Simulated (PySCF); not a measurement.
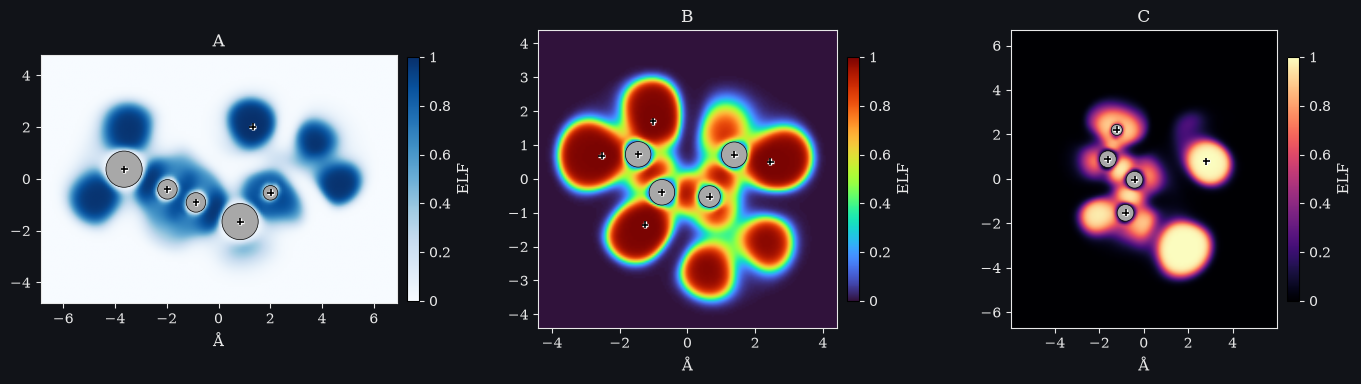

The ELF of 3 systems, each on a plane through atoms (crosses mark nuclei in the plane; grey discs cover the cores).

All numbers below come from PySCF, PBE0/pcSseg-1, SCF density, gas phase, non-relativistic.

System 1: C₄H₁₂AlN, the plane of atoms C2, C1 and H8. Geometry: GFN2-xTB.

```csv
atom,x (Å),y (Å),z (Å)
C,2.0539,0.4012,0.8017
C,0.7410,0.3412,0.9506
N,-0.1944,-0.2085,0.0469
C,0.3840,-1.0079,-1.0165
C,-1.2706,-0.9105,0.7284
Al,-0.9620,1.5074,-0.8335
H,2.6562,0.9022,1.5379
H,2.5802,-0.0176,-0.0368
H,0.2662,0.7875,1.8145
H,0.9739,-1.8423,-0.6249
H,1.0132,-0.3646,-1.6326
H,-0.4209,-1.3908,-1.6425
H,-1.7141,-0.2496,1.4728
H,-2.0417,-1.1623,0.0003
H,-0.9146,-1.8232,1.2162
H,-1.5441,2.1996,0.4523
H,0.3585,2.0779,-1.4605
H,-1.9735,0.7668,-1.7860
```

System 2: C₆H₁₃FOSi₂, the plane of atoms C4, C5 and F6. Geometry: GFN2-xTB.

```yaml
atoms:
  - { symbol: C, position_ang: [-3.0815, 1.8631, 0.8694] }
  - { symbol: C, position_ang: [-2.1126, 1.0137, 1.1724] }
  - { symbol: Si, position_ang: [-0.8239, 0.3840, -0.0428] }
  - { symbol: C, position_ang: [-0.4949, -1.5185, 0.1736] }
  - { symbol: C, position_ang: [-1.1179, -2.4494, -0.8449] }
  - { symbol: F, position_ang: [-2.4940, -2.3603, -0.8091] }
  - { symbol: C, position_ang: [1.0481, -1.5581, 0.1383] }
  - { symbol: Si, position_ang: [1.4373, 0.2795, 0.5008] }
  - { symbol: O, position_ang: [2.5709, 0.7339, -0.5727] }
  - { symbol: C, position_ang: [3.1640, 1.9848, -0.7226] }
  - { symbol: H, position_ang: [-3.8103, 2.2016, 1.5902] }
  - { symbol: H, position_ang: [-3.1938, 2.2573, -0.1274] }
  - { symbol: H, position_ang: [-2.0496, 0.6470, 2.1900] }
  - { symbol: H, position_ang: [-1.2659, 0.7123, -1.4110] }
  - { symbol: H, position_ang: [-0.8363, -1.8378, 1.1633] }
  - { symbol: H, position_ang: [-0.8727, -3.5019, -0.6548] }
  - { symbol: H, position_ang: [-0.8191, -2.1826, -1.8644] }
  - { symbol: H, position_ang: [1.4531, -2.2919, 0.8318] }
  - { symbol: H, position_ang: [1.3900, -1.8437, -0.8568] }
  - { symbol: H, position_ang: [1.9240, 0.5461, 1.8656] }
  - { symbol: H, position_ang: [3.9522, 1.8989, -1.4710] }
  - { symbol: H, position_ang: [2.4304, 2.7236, -1.0548] }
  - { symbol: H, position_ang: [3.5979, 2.3254, 0.2202] }
```

System 3: C₅H₁₂OSi₂, the plane of atoms O4, Si5 and C6. Geometry: GFN2-xTB.

```xyz
20

C    -1.3444   -0.4156    0.8669
C    -1.5256    1.0214    0.3868
C    -2.9807    1.3095    0.0269
O    -0.7432    1.2626   -0.7518
Si    0.8494    1.4619   -0.9475
C     1.8368   -0.0435   -0.4815
C     2.4599   -1.0347   -0.1696
Si    3.3994   -2.5529    0.3076
H    -0.3036   -0.5932    1.1272
H    -1.9691   -0.6036    1.7358
H    -1.6220   -1.1035    0.0720
H    -1.2091    1.7079    1.1871
H    -3.0762    2.3276   -0.3417
H    -3.6165    1.1859    0.8993
H    -3.3081    0.6278   -0.7541
H     0.8862    1.7033   -2.3827
H     1.3646    2.5547   -0.1088
H     2.6494   -3.2454    1.3619
H     3.5289   -3.4099   -0.8744
H     4.7188   -2.1497    0.8032
```

Which map belongs to which system?

Panel A is system 3, C₅H₁₂OSi₂: the plane holds O, Si, C and H. C–C (1.21 Å): the ELF peaks at about 0.85 between the atoms; a multiple bond. Panel B is system 1, C₄H₁₂AlN: the plane holds C, N and H. C–C (1.32 Å): the ELF peaks at about 0.95 between the atoms; a multiple bond. Panel C is system 2, C₆H₁₃FOSi₂: the plane holds C, F and H. C–F (1.38 Å): the ELF peaks at about 0.85 between the atoms; a polar covalent bond.

Run times: 3 timed runs behind this (PBE0/pcSseg-1 NMR shielding; inputs of 18 to 23 atoms) took 51 s to 2.5 min of wall time each, on one thread of Arm Neoverse N1. The hosts were shared, so the times are rough.
